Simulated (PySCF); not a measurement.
# C₃H₅GeNO: core binding energies at several levels of theory, part 3 of 4

PySCF 2.14.0. Atoms count from 0.

## (7) X-ray photoelectron lines: HF, X2C

The job: settings as JSON, then the geometry in Å.

```
{"job": {"kind": "xps", "xc": "HF"}, "charge": 0, "multiplicity": 1}
Ge    -1.974474    -0.126314    -0.169813
C     -0.030881    -0.089670    -0.145153
C      0.888419     0.403716     0.739519
C      2.132383     0.100086     0.124734
N      1.968029    -0.516898    -1.015447
O      0.623291    -0.634936    -1.184039
H     -2.445286     0.486801     1.156519
H     -2.454133    -1.578865    -0.297094
H     -2.481972     0.702319    -1.358592
H      0.704371     0.905830     1.685588
H      3.143027     0.311080     0.475226
```

With the program's defaults for keys left out, this is: delta-SCF UKS HF, pcX-2 on the ionised atom, pcseg-1 elsewhere, spin-free X2C.

Standard output:

```text
ground state, core basis on atom 1 (C), 153 functions
  cycle   1  E = -2338.05552084  |g| = 5.14e-01
  cycle   2  E = -2338.13034391  |g| = 2.18e-01
  cycle   3  E = -2338.14094785  |g| = 8.70e-02
  cycle   4  E = -2338.14293851  |g| = 2.59e-02
  cycle   5  E = -2338.14314162  |g| = 6.40e-03
  cycle   6  E = -2338.14316502  |g| = 2.71e-03
  cycle   7  E = -2338.14317114  |g| = 1.32e-03
  cycle   8  E = -2338.14317286  |g| = 4.84e-04
  E(ground) = -2338.14317286 Eh
hole in C 1s of atom 1
  cycle   1  E = -2326.82665577  |g| = 1.50e+00
  cycle   2  E = -2327.00187601  |g| = 1.08e+00
  cycle   3  E = -2327.39674834  |g| = 1.82e-01
  cycle   4  E = -2327.41223780  |g| = 6.17e-02
  cycle   5  E = -2327.41458619  |g| = 2.78e-02
  cycle   6  E = -2327.41611986  |g| = 2.17e-02
  cycle   7  E = -2327.41777554  |g| = 1.86e-02
  cycle   8  E = -2327.41937017  |g| = 1.80e-02
  cycle   9  E = -2327.42090671  |g| = 1.78e-02
  cycle  10  E = -2327.42204379  |g| = 1.75e-02
  cycle  11  E = -2327.42557330  |g| = 1.51e-02
  cycle  12  E = -2327.42827252  |g| = 8.15e-03
  cycle  13  E = -2327.42862194  |g| = 5.95e-03
  cycle  14  E = -2327.42856522  |g| = 4.71e-03
  cycle  15  E = -2327.42874217  |g| = 1.36e-03
  cycle  16  E = -2327.42874816  |g| = 8.63e-04
  cycle  17  E = -2327.42874851  |g| = 6.53e-04
  cycle  18  E = -2327.42875110  |g| = 1.34e-04
  E(ion) = -2327.42875110 Eh   <S^2> = 1.3607   hole on atom = 1.000   binding energy = 291.554 eV
ground state, core basis on atom 2 (C), 153 functions
  cycle   1  E = -2338.13631975  |g| = 3.14e-02
  cycle   2  E = -2338.13644601  |g| = 1.15e-02
  cycle   3  E = -2338.13647208  |g| = 5.32e-03
  cycle   4  E = -2338.13647907  |g| = 8.01e-04
  cycle   5  E = -2338.13647928  |g| = 3.48e-04
  E(ground) = -2338.13647928 Eh
hole in C 1s of atom 2
  cycle   1  E = -2326.88248168  |g| = 1.50e+00
  cycle   2  E = -2327.17844460  |g| = 8.90e-01
  cycle   3  E = -2327.44146752  |g| = 1.65e-01
  cycle   4  E = -2327.45238748  |g| = 6.44e-02
  cycle   5  E = -2327.45456952  |g| = 2.15e-02
  cycle   6  E = -2327.45532765  |g| = 1.24e-02
  cycle   7  E = -2327.45574523  |g| = 7.61e-03
  cycle   8  E = -2327.45595418  |g| = 5.43e-03
  cycle   9  E = -2327.45608519  |g| = 4.43e-03
  cycle  10  E = -2327.45620166  |g| = 3.88e-03
  cycle  11  E = -2327.45629048  |g| = 3.74e-03
  cycle  12  E = -2327.45636131  |g| = 3.66e-03
  cycle  13  E = -2327.45647946  |g| = 3.57e-03
  cycle  14  E = -2327.45674124  |g| = 3.21e-03
  cycle  15  E = -2327.45712433  |g| = 1.76e-03
  cycle  16  E = -2327.45703332  |g| = 2.25e-03
  cycle  17  E = -2327.45713674  |g| = 8.70e-04
  cycle  18  E = -2327.45714761  |g| = 3.53e-04
  E(ion) = -2327.45714761 Eh   <S^2> = 0.9377   hole on atom = 1.000   binding energy = 290.599 eV
ground state, core basis on atom 3 (C), 153 functions
  cycle   1  E = -2338.13886991  |g| = 3.15e-02
  cycle   2  E = -2338.13901948  |g| = 6.27e-03
  cycle   3  E = -2338.13903086  |g| = 3.01e-03
  cycle   4  E = -2338.13903323  |g| = 6.32e-04
  cycle   5  E = -2338.13903340  |g| = 3.06e-04
  E(ground) = -2338.13903340 Eh
hole in C 1s of atom 3
  cycle   1  E = -2326.85156165  |g| = 1.50e+00
  cycle   2  E = -2327.11811349  |g| = 9.22e-01
  cycle   3  E = -2327.39471874  |g| = 1.80e-01
  cycle   4  E = -2327.40772970  |g| = 6.48e-02
  cycle   5  E = -2327.40993547  |g| = 2.41e-02
  cycle   6  E = -2327.41106675  |g| = 1.89e-02
  cycle   7  E = -2327.41234624  |g| = 1.67e-02
  cycle   8  E = -2327.41359122  |g| = 1.62e-02
  cycle   9  E = -2327.41434763  |g| = 1.62e-02
  cycle  10  E = -2327.41486680  |g| = 1.62e-02
  cycle  11  E = -2327.41630561  |g| = 1.58e-02
  cycle  12  E = -2327.42076037  |g| = 1.24e-02
  cycle  13  E = -2327.41984074  |g| = 1.06e-02
  cycle  14  E = -2327.42084554  |g| = 6.12e-03
  cycle  15  E = -2327.42098497  |g| = 1.94e-03
  cycle  16  E = -2327.42098382  |g| = 2.34e-03
  cycle  17  E = -2327.42100670  |g| = 1.25e-03
  cycle  18  E = -2327.42101528  |g| = 4.92e-04
  E(ion) = -2327.42101528 Eh   <S^2> = 1.2284   hole on atom = 1.000   binding energy = 291.652 eV
ground state, core basis on atom 4 (N), 153 functions
  cycle   1  E = -2338.15192996  |g| = 3.79e-02
  cycle   2  E = -2338.15208092  |g| = 1.36e-02
  cycle   3  E = -2338.15211036  |g| = 7.02e-03
  cycle   4  E = -2338.15212108  |g| = 7.14e-04
  cycle   5  E = -2338.15212126  |g| = 3.37e-04
  E(ground) = -2338.15212126 Eh
hole in N 1s of atom 4
  cycle   1  E = -2322.51793930  |g| = 1.83e+00
  cycle   2  E = -2322.76674789  |g| = 1.28e+00
  cycle   3  E = -2323.22804760  |g| = 1.82e-01
  cycle   4  E = -2323.24307693  |g| = 5.93e-02
  cycle   5  E = -2323.24540594  |g| = 2.63e-02
  cycle   6  E = -2323.24647341  |g| = 1.47e-02
  cycle   7  E = -2323.24692289  |g| = 8.55e-03
  cycle   8  E = -2323.24710387  |g| = 5.70e-03
  cycle   9  E = -2323.24720206  |g| = 3.56e-03
  cycle  10  E = -2323.24726229  |g| = 1.78e-03
  cycle  11  E = -2323.24727659  |g| = 9.40e-04
  cycle  12  E = -2323.24728054  |g| = 6.31e-04
  cycle  13  E = -2323.24728291  |g| = 3.66e-04
  E(ion) = -2323.24728291 Eh   <S^2> = 0.8202   hole on atom = 1.000   binding energy = 405.581 eV
ground state, core basis on atom 5 (O), 153 functions
  cycle   1  E = -2338.17013097  |g| = 4.22e-02
  cycle   2  E = -2338.17028230  |g| = 1.71e-02
  cycle   3  E = -2338.17032908  |g| = 7.69e-03
  cycle   4  E = -2338.17034029  |g| = 6.73e-04
  cycle   5  E = -2338.17034054  |g| = 3.13e-04
  E(ground) = -2338.17034054 Eh
hole in O 1s of atom 5
  cycle   1  E = -2317.50304217  |g| = 2.21e+00
  cycle   2  E = -2317.93343393  |g| = 1.31e+00
  cycle   3  E = -2318.33331740  |g| = 1.55e-01
  cycle   4  E = -2318.34195600  |g| = 5.10e-02
  cycle   5  E = -2318.34333631  |g| = 1.92e-02
  cycle   6  E = -2318.34377292  |g| = 9.66e-03
  cycle   7  E = -2318.34392463  |g| = 4.64e-03
  cycle   8  E = -2318.34397289  |g| = 2.59e-03
  cycle   9  E = -2318.34399361  |g| = 1.73e-03
  cycle  10  E = -2318.34400297  |g| = 1.20e-03
  cycle  11  E = -2318.34401074  |g| = 8.12e-04
  cycle  12  E = -2318.34401491  |g| = 5.82e-04
  cycle  13  E = -2318.34401755  |g| = 4.09e-04
  E(ion) = -2318.34401755 Eh   <S^2> = 0.7815   hole on atom = 1.000   binding energy = 539.502 eV
```

It took 40 s on 1 thread of Arm Neoverse V2, shared host; peak memory 0.62 GiB.

Binding energies by hole, beside the orbital energy of the ground state; the difference holds orbital relaxation and, for a density functional, its self-interaction error:

```
     hole  stands for                                          environment          ΔSCF (eV)  −ε (eV)   ⟨S²⟩
C1s on C1          C1  substituted aromatic carbon next to the ring oxygen  291.55 (doubtful)    307.9  1.361
C1s on C2          C2                                          aromatic CH  290.60 (doubtful)    306.2  0.938
C1s on C3          C3                  aromatic CH next to a ring nitrogen  291.65 (doubtful)    307.1  1.228
N1s on N4          N4                   pyridine-type nitrogen of an azole             405.58    425.4  0.820
O1s on O5          O5                                 aromatic ring oxygen             539.50    562.4  0.782
```

Doubtful: the ion did not converge, its hole moved, or its ⟨S²⟩ is well above 0.75.

## (8) X-ray photoelectron lines: SCAN, X2C

Same as in step 7 but for these lines:

```diff
@@ -1,2 +1,2 @@
-{"job": {"kind": "xps", "xc": "HF"}, "charge": 0, "multiplicity": 1}
+{"job": {"kind": "xps", "basis": "pcX-1"}, "charge": 0, "multiplicity": 1}
 Ge    -1.974474    -0.126314    -0.169813
```

Level: delta-SCF UKS SCAN, pcX-1 on the ionised atom, pcseg-1 elsewhere, spin-free X2C.

Standard output:

```text
ground state, core basis on atom 1 (C), 132 functions
  cycle   1  E = -2341.12074027  |g| = 3.72e-01
  cycle   2  E = -2341.10389449  |g| = 4.56e-01
  cycle   3  E = -2341.14968051  |g| = 1.22e-01
  cycle   4  E = -2341.15197793  |g| = 4.87e-02
  cycle   5  E = -2341.15245002  |g| = 1.80e-02
  cycle   6  E = -2341.15251656  |g| = 7.62e-03
  cycle   7  E = -2341.15253042  |g| = 1.20e-03
  cycle   8  E = -2341.15253165  |g| = 7.17e-04
  cycle   9  E = -2341.15253230  |g| = 3.71e-04
  E(ground) = -2341.29532955 Eh
hole in C 1s of atom 1
  cycle   1  E = -2329.83685528  |g| = 1.52e+00
  cycle   2  E = -2327.69291921  |g| = 2.63e+00
  cycle   3  E = -2330.10764556  |g| = 8.34e-01
  cycle   4  E = -2330.27637053  |g| = 5.71e-01
  cycle   5  E = -2330.41518508  |g| = 1.63e-01
  cycle   6  E = -2330.42393200  |g| = 6.18e-02
  cycle   7  E = -2330.42501285  |g| = 4.02e-02
  cycle   8  E = -2330.42585631  |g| = 1.05e-02
  cycle   9  E = -2330.42597060  |g| = 5.02e-03
  cycle  10  E = -2330.42604509  |g| = 4.50e-03
  cycle  11  E = -2330.42609127  |g| = 1.79e-03
  cycle  12  E = -2330.42610274  |g| = 8.60e-04
  cycle  13  E = -2330.42610615  |g| = 3.93e-04
  E(ion) = -2330.56786568 Eh   <S^2> = 0.8103   hole on atom = 1.000   binding energy = 291.909 eV
ground state, core basis on atom 2 (C), 132 functions
  cycle   1  E = -2341.15393194  |g| = 5.20e-02
  cycle   2  E = -2341.15188383  |g| = 1.01e-01
  cycle   3  E = -2341.15447859  |g| = 1.69e-02
  cycle   4  E = -2341.15454278  |g| = 7.25e-03
  cycle   5  E = -2341.15454830  |g| = 1.71e-03
  cycle   6  E = -2341.15455141  |g| = 4.86e-04
  E(ground) = -2341.29768039 Eh
hole in C 1s of atom 2
  cycle   1  E = -2329.89096000  |g| = 1.51e+00
  cycle   2  E = -2328.80977456  |g| = 2.06e+00
  cycle   3  E = -2330.22363548  |g| = 7.13e-01
  cycle   4  E = -2330.32394484  |g| = 5.54e-01
  cycle   5  E = -2330.46240100  |g| = 9.07e-02
  cycle   6  E = -2330.46507311  |g| = 4.36e-02
  cycle   7  E = -2330.46600745  |g| = 1.25e-02
  cycle   8  E = -2330.46610463  |g| = 4.90e-03
  cycle   9  E = -2330.46613004  |g| = 2.58e-03
  cycle  10  E = -2330.46614470  |g| = 2.18e-03
  cycle  11  E = -2330.46615143  |g| = 1.48e-03
  cycle  12  E = -2330.46615571  |g| = 5.93e-04
  cycle  13  E = -2330.46615229  |g| = 2.35e-04
  E(ion) = -2330.60840763 Eh   <S^2> = 0.7786   hole on atom = 1.000   binding energy = 290.870 eV
ground state, core basis on atom 3 (C), 132 functions
  cycle   1  E = -2341.15236085  |g| = 4.53e-02
  cycle   2  E = -2341.15165595  |g| = 6.96e-02
  cycle   3  E = -2341.15278065  |g| = 9.41e-03
  cycle   4  E = -2341.15278169  |g| = 9.39e-03
  cycle   5  E = -2341.15280476  |g| = 7.85e-04
  cycle   6  E = -2341.15280624  |g| = 3.27e-04
  E(ground) = -2341.29599979 Eh
hole in C 1s of atom 3
  cycle   1  E = -2329.86826729  |g| = 1.51e+00
  cycle   2  E = -2327.39513991  |g| = 2.26e+00
  cycle   3  E = -2329.93376146  |g| = 8.92e-01
  cycle   4  E = -2330.26120567  |g| = 6.22e-01
  cycle   5  E = -2330.40543188  |g| = 2.44e-01
  cycle   6  E = -2330.42605728  |g| = 1.29e-01
  cycle   7  E = -2330.43453724  |g| = 4.10e-02
  cycle   8  E = -2330.43524515  |g| = 1.61e-02
  cycle   9  E = -2330.43535646  |g| = 6.33e-03
  cycle  10  E = -2330.43538136  |g| = 2.78e-03
  cycle  11  E = -2330.43539689  |g| = 1.53e-03
  cycle  12  E = -2330.43540065  |g| = 7.48e-04
  cycle  13  E = -2330.43540239  |g| = 2.75e-04
  E(ion) = -2330.57663105 Eh   <S^2> = 0.7807   hole on atom = 1.000   binding energy = 291.689 eV
ground state, core basis on atom 4 (N), 132 functions
  cycle   1  E = -2341.15250386  |g| = 5.33e-02
  cycle   2  E = -2341.15021540  |g| = 1.12e-01
  cycle   3  E = -2341.15296817  |g| = 1.81e-02
  cycle   4  E = -2341.15303679  |g| = 7.68e-03
  cycle   5  E = -2341.15305077  |g| = 1.99e-03
  cycle   6  E = -2341.15305357  |g| = 5.15e-04
  cycle   7  E = -2341.15305183  |g| = 2.33e-04
  E(ground) = -2341.29467138 Eh
hole in N 1s of atom 4
  cycle   1  E = -2325.52077573  |g| = 1.85e+00
  cycle   2  E = -2321.55911725  |g| = 3.01e+00
  cycle   3  E = -2325.28801396  |g| = 1.38e+00
  cycle   4  E = -2326.01792300  |g| = 7.22e-01
  cycle   5  E = -2326.16502622  |g| = 3.70e-01
  cycle   6  E = -2326.21147864  |g| = 2.09e-01
  cycle   7  E = -2326.23605307  |g| = 2.95e-02
  cycle   8  E = -2326.23641021  |g| = 1.73e-02
  cycle   9  E = -2326.23655242  |g| = 5.04e-03
  cycle  10  E = -2326.23657738  |g| = 3.02e-03
  cycle  11  E = -2326.23658483  |g| = 1.68e-03
  cycle  12  E = -2326.23658725  |g| = 7.56e-04
  cycle  13  E = -2326.23658869  |g| = 3.65e-04
  E(ion) = -2326.37772423 Eh   <S^2> = 0.7835   hole on atom = 1.000   binding energy = 405.911 eV
ground state, core basis on atom 5 (O), 132 functions
  cycle   1  E = -2341.15547574  |g| = 3.21e-02
  cycle   2  E = -2341.15465821  |g| = 6.29e-02
  cycle   3  E = -2341.15559777  |g| = 1.12e-02
  cycle   4  E = -2341.15562248  |g| = 5.80e-03
  cycle   5  E = -2341.15562937  |g| = 1.07e-03
  cycle   6  E = -2341.15562879  |g| = 3.33e-04
  E(ground) = -2341.29642873 Eh
hole in O 1s of atom 5
  cycle   1  E = -2320.46232963  |g| = 2.23e+00
  cycle   2  E = -2319.10023671  |g| = 2.63e+00
  cycle   3  E = -2320.86806583  |g| = 9.31e-01
  cycle   4  E = -2321.04639379  |g| = 6.77e-01
  cycle   5  E = -2321.28806208  |g| = 1.38e-01
  cycle   6  E = -2321.29399777  |g| = 5.57e-02
  cycle   7  E = -2321.29485807  |g| = 3.64e-02
  cycle   8  E = -2321.29554953  |g| = 7.85e-03
  cycle   9  E = -2321.29558524  |g| = 2.09e-03
  cycle  10  E = -2321.29558758  |g| = 8.57e-04
  cycle  11  E = -2321.29558964  |g| = 5.27e-04
  cycle  12  E = -2321.29558902  |g| = 2.90e-04
  E(ion) = -2321.43750445 Eh   <S^2> = 0.7666   hole on atom = 1.000   binding energy = 540.389 eV
```

Wall time 27 s (1 thread of Arm Neoverse V2, shared host); peak memory 0.53 GiB.

The holes in one table. −ε is the ground-state orbital energy:

```
     hole  stands for                                          environment  ΔSCF (eV)  −ε (eV)   ⟨S²⟩
C1s on C1          C1  substituted aromatic carbon next to the ring oxygen     291.91    275.5  0.810
C1s on C2          C2                                          aromatic CH     290.87    274.1  0.779
C1s on C3          C3                  aromatic CH next to a ring nitrogen     291.69    274.7  0.781
N1s on N4          N4                   pyridine-type nitrogen of an azole     405.91    387.2  0.784
O1s on O5          O5                                 aromatic ring oxygen     540.39    519.0  0.767
```

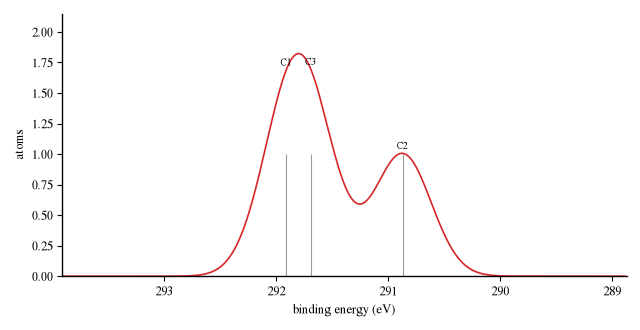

The C1s photoelectron lines, weighted by the number of atoms. Lines are broadened to a width of 0.60 eV (Gaussian).

(Continued in part 4 of 4.)
